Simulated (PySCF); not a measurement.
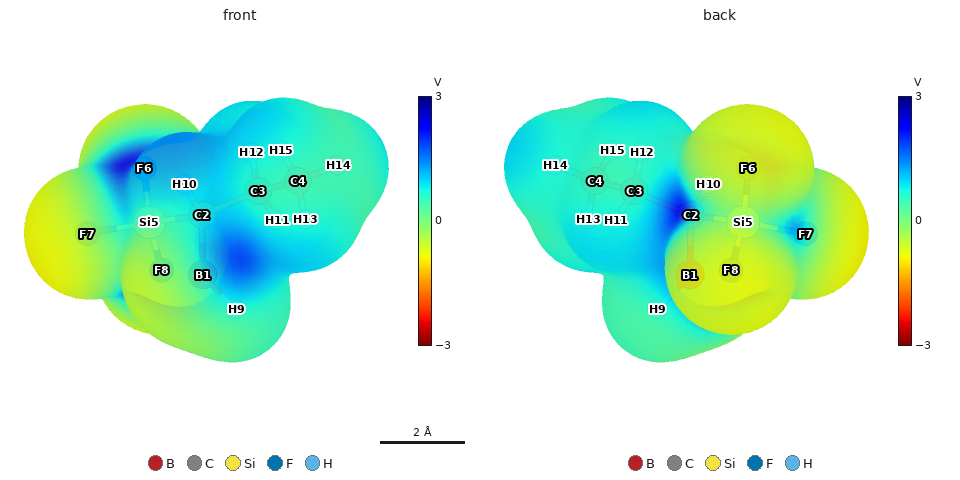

The picture shows: C3H7BF3Si (doublet). The electrostatic potential painted on the density surface at 0.002 e/bohr³, seen from the front and from behind; the colour scale runs from red (negative) to blue (positive).

Geometry: GFN2-xTB.

Method: UKS B3LYP, pcH-1 on B C F H Si, non-relativistic, mean-field spin-orbit, GIAO in PySCF.

```xyz
15

B    -0.2893   -1.2672    1.3246
C    -0.3595    0.0530    0.5258
C     0.6807    0.2515   -0.6066
C     2.0798    0.4191   -0.0294
Si   -2.1300   -0.0017   -0.1359
F    -2.4677    1.1701   -1.1591
F    -3.2674    0.1150    0.9680
F    -2.5122   -1.3114   -0.9511
H     0.2042   -2.2680    0.9995
H    -0.3177    0.9443    1.1643
H     0.6627   -0.6132   -1.2717
H     0.4243    1.1341   -1.1979
H     2.3470   -0.4480    0.5705
H     2.8104    0.5287   -0.8278
H     2.1302    1.3017    0.6050
```

Question: Which sites attract a positive test charge, and which a negative one?

Answer: A positive charge is drawn to the negative regions and a negative charge to the positive ones. The most negative region (about −0.9 V, or −21 kcal/mol for a unit charge) lies over F6 and F7, the most positive (about +2.0 V, or +46 kcal/mol for a unit charge) over Si5.

Time and hardware: the PySCF run behind this (15 atoms in its input) needed 75 s of wall time on one thread of Arm Neoverse V2, with a peak memory of 0.97 GiB. The host was shared, so the time is rough.
